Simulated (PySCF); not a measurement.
**C2H2O2: a look at the electrons**

For C2H2O2, the scripts below treat its π system by CASSCF and NEVPT2, compute its lowest excited states and localise its valence orbitals.

Method: levels as typed in each script, gas phase, geometry from GFN2-xTB; program: PySCF 2.14.0.

### 1 Starting geometry

SMILES `O=CC=O`, 6 atoms, charge 0, spin multiplicity 1.

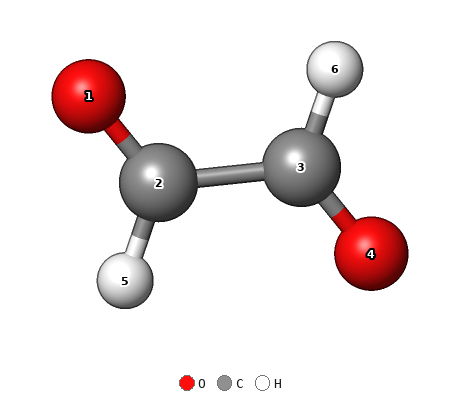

The structure; oxygen red, carbon grey, hydrogen white; atoms are numbered from 1 in the order of the file.

As a file:

```
atom    x (Å)    y (Å)   z (Å)
  O1   1.7244  -0.1657  0.0000
  C2   0.6579   0.3778  0.0000
  C3  -0.6579  -0.3778  0.0000
  O4  -1.7244   0.1657  0.0000
  H5   0.5383   1.4758  0.0000
  H6  -0.5383  -1.4758  0.0000
```

### 2 The π active space (def2-svpd)

Contents of input.py:

```python
import numpy as np
from pyscf import gto, scf, dft, mcscf, mrpt
from pyscf.mcscf import avas

def solve(mol, dm0=None, hcore=None):
    mf = scf.ROHF(mol) if mol.spin else scf.RHF(mol)
    mf = mf.density_fit(auxbasis='def2-universal-jkfit')
    mf.conv_tol, mf.max_cycle = 1e-8, 80
    if hcore is not None:
        mf.get_hcore = lambda *args: hcore
    mf.kernel(dm0)
    if not mf.converged:
        mf = mf.newton().run(mf.mo_coeff, mf.mo_occ, max_cycle=30)
    assert mf.converged, 'SCF not converged'
    return mf

mol = gto.M(atom='''
O      1.72444    -0.16570     0.00000
C      0.65793     0.37780     0.00000
C     -0.65793    -0.37780     0.00000
O     -1.72444     0.16570     0.00000
H      0.53832     1.47582     0.00000
H     -0.53832    -1.47582     0.00000
''', basis='def2-svpd', charge=0, spin=0, verbose=4)
mf = solve(mol)
ncas, nel, orbs = avas.avas(mf, ['C 2pz', 'O 2pz'], threshold=0.5, openshell_option=3)
print('active space', nel, ncas)
assert 2 <= ncas <= 10, 'active space too large or empty'
mc = mcscf.CASSCF(mf, ncas, nel)
mc.natorb, mc.max_cycle_macro = True, 60
mc.fix_spin_(ss=mol.spin / 2 * (mol.spin / 2 + 1))
mc.kernel(orbs)
occ = mc.mo_occ[mc.ncore:mc.ncore + ncas]
print('natural occupations', occ.round(4))
e2 = mrpt.NEVPT(mc).kernel()
out = dict(c=mc.mo_coeff[:, mc.ncore:mc.ncore + ncas], occ=occ, e=mc.e_tot, e2=e2, ehf=mf.e_tot, ok=mc.converged, nel=nel, w0=abs(mc.ci).max() ** 2, dm=mc.make_rdm1())
# the other spin state at the same geometry
other = mol.copy().set(spin=2).build()
mo = scf.ROHF(other).density_fit(auxbasis='def2-universal-jkfit').run()
na = (nel + other.spin) // 2
m2 = mcscf.CASSCF(mo, ncas, (na, nel - na))
m2.natorb = True
m2.fix_spin_(ss=other.spin / 2 * (other.spin / 2 + 1))
m2.kernel(mc.mo_coeff)
e2o = mrpt.NEVPT(m2).kernel()
print('other state above this one / eV: CASSCF', (m2.e_tot - mc.e_tot) * 27.211386, 'NEVPT2', (m2.e_tot + e2o - mc.e_tot - e2) * 27.211386)
np.savez('result.npz', eo=m2.e_tot, e2o=e2o, oko=m2.converged, occo=m2.mo_occ[mc.ncore:mc.ncore + ncas], co=m2.mo_coeff[:, mc.ncore:mc.ncore + ncas], **out)
```

Command:

```
$ OMP_NUM_THREADS=1 python input.py
```

Output:

```text
[ENV] PYSCF_TMPDIR <dir>
[ENV] PYSCF_MAX_MEMORY 1375
[INPUT] verbose = 4
[INPUT] num. atoms = 6
[INPUT] num. electrons = 30
[INPUT] charge = 0
[INPUT] spin (= nelec alpha-beta = 2S) = 0
[INPUT] symmetry False subgroup None
[INPUT] Mole.unit = angstrom
[INPUT] Symbol           X                Y                Z      unit          X                Y                Z       unit  Magmom
[INPUT]  1 O      1.724440000000  -0.165700000000   0.000000000000 AA    3.258719318245  -0.313127618840   0.000000000000 Bohr   0.0
[INPUT]  2 C      0.657930000000   0.377800000000   0.000000000000 AA    1.243307509135   0.713938529861   0.000000000000 Bohr   0.0
[INPUT]  3 C     -0.657930000000  -0.377800000000   0.000000000000 AA   -1.243307509135  -0.713938529861   0.000000000000 Bohr   0.0
[INPUT]  4 O     -1.724440000000   0.165700000000   0.000000000000 AA   -3.258719318245   0.313127618840   0.000000000000 Bohr   0.0
[INPUT]  5 H      0.538320000000   1.475820000000   0.000000000000 AA    1.017277367376   2.788895609156   0.000000000000 Bohr   0.0
[INPUT]  6 H     -0.538320000000  -1.475820000000   0.000000000000 AA   -1.017277367376  -2.788895609156   0.000000000000 Bohr   0.0

nuclear repulsion = 102.224259359059
number of shells = 42
number of NR pGTOs = 146
number of NR cGTOs = 102
basis = def2-svpd
ecp = {}

******** <class 'pyscf.df.df_jk.DFRHF'> ********
method = DFRHF
initial guess = minao
damping factor = 0
level_shift factor = 0
DIIS = <class 'pyscf.scf.diis.CDIIS'>
diis_start_cycle = 1
diis_space = 8
diis_damp = 0
SCF conv_tol = 1e-08
SCF conv_tol_grad = None
SCF max_cycles = 80
direct_scf = False
Set gradient conv threshold to 0.0001
Initial guess from minao.
******** <class 'pyscf.df.df.DF'> ********
auxbasis = def2-universal-jkfit
init E= -227.006538680461
  HOMO = -0.266343474688692  LUMO = -0.0980907780822573  gap/eV = 4.57839
cycle= 1 E= -226.223052543199  delta_E= 0.783  |g|= 0.935  |ddm|= 2.89
  HOMO = -0.412557366105831  LUMO = -0.0304580979828319  gap/eV = 10.39745
cycle= 2 E= -226.301559546443  delta_E= -0.0785  |g|= 0.829  |ddm|= 1.41
  HOMO = -0.447127769849817  LUMO = 0.0110196266357283  gap/eV = 12.46683
cycle= 3 E= -226.426735775124  delta_E= -0.125  |g|= 0.0657  |ddm|= 0.748
  HOMO = -0.435490236305066  LUMO = 0.0378796335116398  gap/eV = 12.88105
cycle= 4 E= -226.428809678111  delta_E= -0.00207  |g|= 0.0267  |ddm|= 0.147
  HOMO = -0.442864977734151  LUMO = 0.0351133314545491  gap/eV = 13.00645
cycle= 5 E= -226.429195145447  delta_E= -0.000385  |g|= 0.0107  |ddm|= 0.0616
  HOMO = -0.443455028340184  LUMO = 0.0364016893934558  gap/eV = 13.05757
cycle= 6 E= -226.429284793761  delta_E= -8.96e-05  |g|= 0.00311  |ddm|= 0.0356
  HOMO = -0.443854548357827  LUMO = 0.0365965397282491  gap/eV = 13.07374
cycle= 7 E= -226.429290050464  delta_E= -5.26e-06  |g|= 0.000548  |ddm|= 0.0069
  HOMO = -0.443813395076902  LUMO = 0.0366712242186802  gap/eV = 13.07465
cycle= 8 E= -226.429290209084  delta_E= -1.59e-07  |g|= 7.28e-05  |ddm|= 0.00136
  HOMO = -0.443809139340498  LUMO = 0.0366562803947454  gap/eV = 13.07413
cycle= 9 E= -226.429290212668  delta_E= -3.58e-09  |g|= 1.52e-05  |ddm|= 0.00029
  HOMO = -0.443808805601011  LUMO = 0.0366575265873585  gap/eV = 13.07415
Extra cycle  E= -226.429290212785  delta_E= -1.18e-10  |g|= 6.14e-06  |ddm|= 4.04e-05
converged SCF energy = -226.429290212785

******** AVAS flags ********
aolabels = ['C 2pz', 'O 2pz']
ncore = 0
minao = minao
threshold = 0.5
with_iao = False
openshell_option = 3
canonicalize = True

** AVAS **
  Total number of HF MOs  is equal to    102
  Number of occupied HF MOs is equal to  15
reference AO indices for minao ['C 2pz', 'O 2pz']:
 [ 4  9 14 19]
Option 3: threshold 0.5, num open shell 0
Active from occupied = 2 , eig [0.9921948  0.99362671]
Inactive from occupied = 13
Active from unoccupied = 2 , eig [0.99949107 0.99953461]
Inactive from unoccupied = 85
Dimensions of active 4
# of alpha electrons 2
# of beta electrons 2
active space 4 4

******** <class 'pyscf.mcscf.df.DFCASSCF'> ********
CAS (2e+2e, 4o), ncore = 13, nvir = 85
max_cycle_macro = 60
max_cycle_micro = 4
conv_tol = 1e-07
conv_tol_grad = None
orbital rotation max_stepsize = 0.02
orbital rotation threshold for CI restart = 0.01
augmented hessian ah_max_cycle = 30
augmented hessian ah_conv_tol = 1e-12
augmented hessian ah_linear dependence = 1e-14
augmented hessian ah_level shift = 1e-08
augmented hessian ah_start_tol = 2.5
augmented hessian ah_start_cycle = 3
augmented hessian ah_grad_trust_region = 3
kf_trust_region = 3
kf_interval = 4
ci_response_space = 4
ci_grad_trust_region = 3
with_dep4 0
natorb = True
canonicalization = True
sorting_mo_energy = False
ao2mo_level = 2
internal_rotation = False
******** <class 'pyscf.fci.addons.SpinPenaltyFCISolver'> ********
max. cycles = 50
conv_tol = 1e-08
davidson only = True
linear dependence = 1e-12
level shift = 0.001
max iter space = 12
nroots = 1
pspace_size = 400
spin = None
DFCASCI/DFCASSCF: density fitting for JK matrix and 2e integral transformation
CASCI E = -226.491365080804  S^2 = 0.0000000
Set conv_tol_grad to 0.000316228
macro iter   1 ( 14 JK    4 micro), CASSCF E = -226.499410943938  dE = -8.04586313e-03  S^2 = 0.0000000
               |grad[o]|=0.0972  |grad[c]|=0.00876  |ddm|=0.0203  |maxRot[o]|=0.107
macro iter   2 (  9 JK    4 micro), CASSCF E = -226.499413890891  dE = -2.94695329e-06  S^2 = 0.0000000
               |grad[o]|=0.0021  |grad[c]|=0.000147  |ddm|=0.00211  |maxRot[o]|=0.00178
macro iter   3 (  3 JK    1 micro), CASSCF E = -226.499413893563  dE = -2.67195333e-09  S^2 = 0.0000000
               |grad[o]|=6.37e-05  |grad[c]|=3.3e-05  |ddm|=6.05e-05  |maxRot[o]|=2.68e-05
1-step CASSCF converged in   3 macro ( 26 JK   9 micro) steps
CASSCF canonicalization
Natural occ [1.92964423 1.90795262 0.10325444 0.05914871]
Natural orbital (expansion on meta-Lowdin AOs) in CAS space
               #1        #2        #3        #4
0 O 1s           0.00000  -0.00000   0.00000  -0.00000
0 O 2s          -0.00000   0.00000   0.00000   0.00000
0 O 3s          -0.00000  -0.00000  -0.00000   0.00000
0 O 4s          -0.00000  -0.00000  -0.00000   0.00000
0 O 2px          0.00000   0.00000   0.00000  -0.00000
0 O 2py          0.00000   0.00000  -0.00000  -0.00000
0 O 2pz         -0.51324  -0.59672  -0.47856   0.36932
0 O 3px         -0.00000   0.00000   0.00000   0.00000
0 O 3py         -0.00000  -0.00000  -0.00000  -0.00000
0 O 3pz          0.01475  -0.00317   0.07421  -0.11094
0 O 4px         -0.00000  -0.00000   0.00000   0.00000
0 O 4py         -0.00000  -0.00000  -0.00000   0.00000
0 O 4pz          0.01319   0.01027  -0.01232   0.02823
...
3 O 2s          -0.00000   0.00000  -0.00000  -0.00000
3 O 3s           0.00000   0.00000   0.00000  -0.00000
3 O 4s           0.00000   0.00000   0.00000  -0.00000
3 O 2px          0.00000   0.00000   0.00000   0.00000
3 O 2py          0.00000   0.00000   0.00000   0.00000
3 O 2pz         -0.43927   0.62594  -0.54730  -0.32259
3 O 3px          0.00000   0.00000   0.00000  -0.00000
3 O 3py          0.00000   0.00000  -0.00000  -0.00000
3 O 3pz          0.01704  -0.01505   0.00592   0.02083
3 O 4px         -0.00000  -0.00000  -0.00000  -0.00000
3 O 4py         -0.00000  -0.00000  -0.00000   0.00000
3 O 4pz          0.00479  -0.00983   0.04346   0.01325
3 O 3dxy         0.00000  -0.00000   0.00000  -0.00000
3 O 3dyz         0.01082  -0.01484   0.00699  -0.00814
3 O 3dz^2       -0.00000  -0.00000  -0.00000  -0.00000
3 O 3dxz        -0.02600   0.03039  -0.00257   0.01444
3 O 3dx2-y2      0.00000   0.00000   0.00000  -0.00000
3 O 4dxy        -0.00000  -0.00000   0.00000  -0.00000
3 O 4dyz         0.00008  -0.00186   0.00133  -0.00626
3 O 4dz^2       -0.00000  -0.00000   0.00000  -0.00000
3 O 4dxz        -0.00503   0.00816   0.01531   0.01171
3 O 4dx2-y2      0.00000   0.00000   0.00000  -0.00000
4 H 1s          -0.00000   0.00000  -0.00000  -0.00000
4 H 2s           0.00000  -0.00000  -0.00000   0.00000
4 H 2px         -0.00000  -0.00000   0.00000   0.00000
4 H 2py          0.00000  -0.00000   0.00000  -0.00000
4 H 2pz          0.00283   0.00299   0.02395  -0.02289
4 H 3px         -0.00000  -0.00000   0.00000   0.00000
4 H 3py         -0.00000  -0.00000   0.00000  -0.00000
4 H 3pz          0.01071   0.00515   0.01696  -0.00373
5 H 1s           0.00000   0.00000   0.00000  -0.00000
5 H 2s           0.00000   0.00000   0.00000  -0.00000
5 H 2px         -0.00000  -0.00000  -0.00000  -0.00000
5 H 2py          0.00000   0.00000   0.00000  -0.00000
5 H 2pz          0.00283  -0.00299   0.02395   0.02289
5 H 3px         -0.00000   0.00000  -0.00000  -0.00000
5 H 3py         -0.00000   0.00000   0.00000  -0.00000
5 H 3pz          0.01071  -0.00515   0.01696   0.00373
<CAS-nat-orb|mo-hf>  14     12      -0.96890232
<CAS-nat-orb|mo-hf>  15     13      -0.99898821
<CAS-nat-orb|mo-hf>  16     16       0.96511071
<CAS-nat-orb|mo-hf>  17     19       0.82044540
<CAS-nat-orb|mo-hf>  17     29      -0.51123040
CASSCF energy = -226.307129460548
CASCI E = -226.307129460548  E(CI) = -4.10252142744014  S^2 = 2.0000000

******** <class 'pyscf.mrpt.nevpt2.NEVPT'> ********
NEVPT2 (3e+1e, 4o), ncore = 13, nvir = 85
root = 0
Natural occ [1.810673   1.12081233 0.87825417 0.1902605 ]
Natural orbital (expansion on meta-Lowdin AOs) in CAS space
               #1        #2        #3        #4
0 O 1s          -0.00000  -0.00000  -0.00000  -0.00000
0 O 2s           0.00000   0.00000   0.00000  -0.00000
0 O 3s          -0.00000  -0.00000  -0.00000   0.00000
0 O 4s          -0.00000  -0.00000  -0.00000   0.00000
0 O 2px          0.00000  -0.00000   0.00000  -0.00000
0 O 2py          0.00000  -0.00000   0.00000  -0.00000
0 O 2pz         -0.43927  -0.62594  -0.54730   0.32259
0 O 3px          0.00000  -0.00000   0.00000   0.00000
0 O 3py          0.00000  -0.00000  -0.00000   0.00000
0 O 3pz          0.01704   0.01505   0.00592  -0.02083
0 O 4px         -0.00000   0.00000   0.00000  -0.00000
0 O 4py         -0.00000   0.00000  -0.00000  -0.00000
0 O 4pz          0.00479   0.00983   0.04346  -0.01325
0 O 3dxy        -0.00000   0.00000  -0.00000  -0.00000
0 O 3dyz        -0.01082  -0.01484  -0.00699  -0.00814
0 O 3dz^2       -0.00000   0.00000   0.00000   0.00000
0 O 3dxz         0.02600   0.03039   0.00257   0.01444
0 O 3dx2-y2     -0.00000   0.00000  -0.00000  -0.00000
0 O 4dxy         0.00000  -0.00000  -0.00000   0.00000
0 O 4dyz        -0.00008  -0.00186  -0.00133  -0.00626
0 O 4dz^2       -0.00000   0.00000  -0.00000   0.00000
0 O 4dxz         0.00503   0.00816  -0.01531   0.01171
0 O 4dx2-y2     -0.00000  -0.00000  -0.00000  -0.00000
1 C 1s          -0.00000   0.00000  -0.00000   0.00000
1 C 2s          -0.00000   0.00000  -0.00000   0.00000
1 C 3s           0.00000   0.00000   0.00000  -0.00000
1 C 4s           0.00000   0.00000   0.00000  -0.00000
1 C 2px          0.00000   0.00000   0.00000  -0.00000
1 C 2py          0.00000   0.00000   0.00000   0.00000
1 C 2pz         -0.55233  -0.32415   0.43783  -0.62521
1 C 3px         -0.00000  -0.00000  -0.00000   0.00000
1 C 3py          0.00000  -0.00000   0.00000  -0.00000
1 C 3pz          0.01271   0.01279   0.05991  -0.05440
1 C 3dxy         0.00000  -0.00000  -0.00000   0.00000
1 C 3dyz         0.01002   0.01079  -0.00202  -0.00696
1 C 3dz^2       -0.00000  -0.00000  -0.00000   0.00000
1 C 3dxz        -0.00156  -0.01362  -0.04530  -0.01786
1 C 3dx2-y2      0.00000  -0.00000   0.00000   0.00000
1 C 4dxy         0.00000   0.00000  -0.00000   0.00000
1 C 4dyz        -0.01427  -0.00738  -0.00426  -0.00146
1 C 4dz^2       -0.00000  -0.00000  -0.00000   0.00000
1 C 4dxz         0.01582   0.03205  -0.00543  -0.01119
1 C 4dx2-y2     -0.00000   0.00000  -0.00000   0.00000
2 C 1s           0.00000   0.00000   0.00000   0.00000
2 C 2s           0.00000   0.00000   0.00000   0.00000
2 C 3s          -0.00000  -0.00000  -0.00000   0.00000
2 C 4s          -0.00000  -0.00000  -0.00000   0.00000
2 C 2px          0.00000  -0.00000   0.00000   0.00000
2 C 2py          0.00000  -0.00000   0.00000   0.00000
2 C 2pz         -0.55233   0.32415   0.43783   0.62521
2 C 3px         -0.00000  -0.00000  -0.00000  -0.00000
2 C 3py         -0.00000  -0.00000  -0.00000  -0.00000
2 C 3pz          0.01271  -0.01279   0.05991   0.05440
2 C 3dxy        -0.00000  -0.00000  -0.00000   0.00000
2 C 3dyz        -0.01002   0.01079   0.00202  -0.00696
2 C 3dz^2        0.00000   0.00000   0.00000   0.00000
2 C 3dxz         0.00156  -0.01362   0.04530  -0.01786
2 C 3dx2-y2     -0.00000  -0.00000   0.00000   0.00000
2 C 4dxy         0.00000  -0.00000   0.00000  -0.00000
2 C 4dyz         0.01427  -0.00738   0.00426  -0.00146
2 C 4dz^2        0.00000   0.00000   0.00000   0.00000
2 C 4dxz        -0.01582   0.03205   0.00543  -0.01119
2 C 4dx2-y2      0.00000   0.00000   0.00000   0.00000
3 O 1s           0.00000  -0.00000   0.00000   0.00000
3 O 2s          -0.00000   0.00000  -0.00000  -0.00000
3 O 3s           0.00000   0.00000   0.00000  -0.00000
3 O 4s           0.00000   0.00000   0.00000  -0.00000
3 O 2px          0.00000   0.00000   0.00000   0.00000
3 O 2py          0.00000   0.00000   0.00000   0.00000
3 O 2pz         -0.43927   0.62594  -0.54730  -0.32259
3 O 3px          0.00000   0.00000   0.00000  -0.00000
3 O 3py          0.00000   0.00000  -0.00000  -0.00000
3 O 3pz          0.01704  -0.01505   0.00592   0.02083
3 O 4px         -0.00000  -0.00000  -0.00000  -0.00000
3 O 4py         -0.00000  -0.00000  -0.00000   0.00000
3 O 4pz          0.00479  -0.00983   0.04346   0.01325
3 O 3dxy         0.00000  -0.00000   0.00000  -0.00000
3 O 3dyz         0.01082  -0.01484   0.00699  -0.00814
3 O 3dz^2       -0.00000  -0.00000  -0.00000  -0.00000
3 O 3dxz        -0.02600   0.03039  -0.00257   0.01444
3 O 3dx2-y2      0.00000   0.00000   0.00000  -0.00000
3 O 4dxy        -0.00000  -0.00000   0.00000  -0.00000
3 O 4dyz         0.00008  -0.00186   0.00133  -0.00626
3 O 4dz^2       -0.00000  -0.00000   0.00000  -0.00000
3 O 4dxz        -0.00503   0.00816   0.01531   0.01171
3 O 4dx2-y2      0.00000   0.00000   0.00000  -0.00000
4 H 1s          -0.00000   0.00000  -0.00000  -0.00000
4 H 2s           0.00000  -0.00000  -0.00000   0.00000
4 H 2px         -0.00000  -0.00000   0.00000   0.00000
4 H 2py          0.00000  -0.00000   0.00000  -0.00000
4 H 2pz          0.00283   0.00299   0.02395  -0.02289
4 H 3px         -0.00000  -0.00000   0.00000   0.00000
4 H 3py         -0.00000  -0.00000   0.00000  -0.00000
4 H 3pz          0.01071   0.00515   0.01696  -0.00373
5 H 1s           0.00000   0.00000   0.00000  -0.00000
5 H 2s           0.00000   0.00000   0.00000  -0.00000
5 H 2px         -0.00000  -0.00000  -0.00000  -0.00000
5 H 2py          0.00000   0.00000   0.00000  -0.00000
5 H 2pz          0.00283  -0.00299   0.02395   0.02289
5 H 3px         -0.00000   0.00000  -0.00000  -0.00000
5 H 3py         -0.00000   0.00000   0.00000  -0.00000
5 H 3pz          0.01071  -0.00515   0.01696   0.00373
<CAS-nat-orb|mo-hf>  14     12      -0.96890232
<CAS-nat-orb|mo-hf>  15     13      -0.99898821
<CAS-nat-orb|mo-hf>  16     16       0.96511071
<CAS-nat-orb|mo-hf>  17     19       0.82044540
<CAS-nat-orb|mo-hf>  17     29      -0.51123040
Using density fitting integrals for NEVPT2
Sr    (-1)',   E = -0.00619551254932
Si    (+1)',   E = -0.00000000000000
Sijrs (0)  ,   E = -0.32471875673990
Sijr  (+1) ,   E = -0.02410157549553
Srsi  (-1) ,   E = -0.11911575368858
Srs   (-2) ,   E = -0.00731878367766
Sij   (+2) ,   E = -0.00209744302908
Sir   (0)' ,   E = -0.08030455637785
Nevpt2 Energy = -0.563852381557923
other state above this one / eV: CASSCF 5.232325928584852 NEVPT2 5.619482730472215
```

It took 22 s on 1 thread of Arm Neoverse V2, shared host; peak memory 0.23 GiB.

### 3 What the saved matrices give

Natural occupations, CASSCF(4,4):

```
orbital  singlet  triplet
      1    1.930    1.811
      2    1.908    1.121
      3    0.103    0.878
      4    0.059    0.190
```

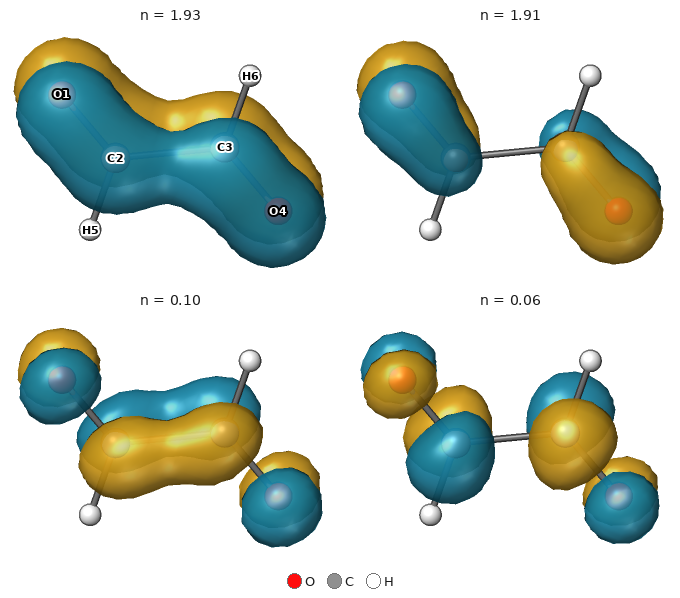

Natural orbitals of the π active space, CASSCF(4,4), singlet state, in order of falling occupation.

*How multiconfigurational is the state?*

The leading determinant weighs 0.92; the effective number of unpaired electrons, Σ n²(2−n)², is 0.10; the most occupied of the weakly occupied orbitals holds 0.10 e, as in an ordinary closed-shell π system. The active space lowers the energy by 1.91 eV against Hartree–Fock.

*Where does the lowest triplet lie relative to the singlet, at this geometry and within this active space?*

5.62 eV above it by NEVPT2 (+5.23 eV by CASSCF). This is a vertical energy for π states alone; a state that uses lone pairs or σ orbitals may lie lower.

(Part 1 of 3 ends here.)
